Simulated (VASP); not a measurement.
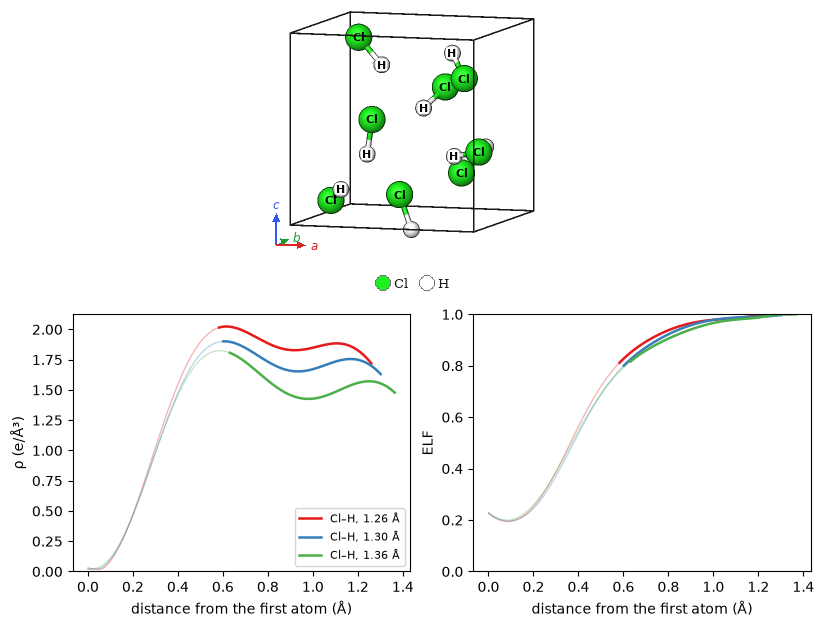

The picture shows: HCl (amorphous cell). Valence electron density and electron localisation function along straight lines between neighbouring atoms. Thin, pale parts lie inside the atomic spheres. The structure is drawn too.

Not relaxed (largest force 1.5 eV/Å).

These are results of VASP Kohn-Sham DFT of a periodic cell, PBE with D3(BJ), VASP PAW PBE potentials, recommended (VASP), not measurements.

Core electrons are frozen (PAW), and the valence fields are smoothed inside the atomic spheres.

Compare the contacts.

Cl–H (1.26 Å): ρ at the midpoint is about 2 e/Å³; the ELF climbs to about 1 towards the hydrogen, as it does in any bond to H: an ordinary covalent bond to hydrogen.
Cl–H (1.30 Å): the density is about 1.9 e/Å³ at the midpoint; the ELF climbs to about 1 towards the hydrogen; a covalent bond by its length.
Cl–H (1.36 Å): the density is about 1.8 e/Å³ at the midpoint; the ELF climbs to about 1 towards the hydrogen; a covalent bond by its length.

The PBE+D3(BJ) single point behind this (16 atoms in its input) needed 37 s of wall time on one MPI rank of Intel Xeon Platinum 8259CL (Skylake/Cascade Lake). The command was `mpirun -np 1 vasp_gam > vasp.out`. The host was shared, so the time is rough.
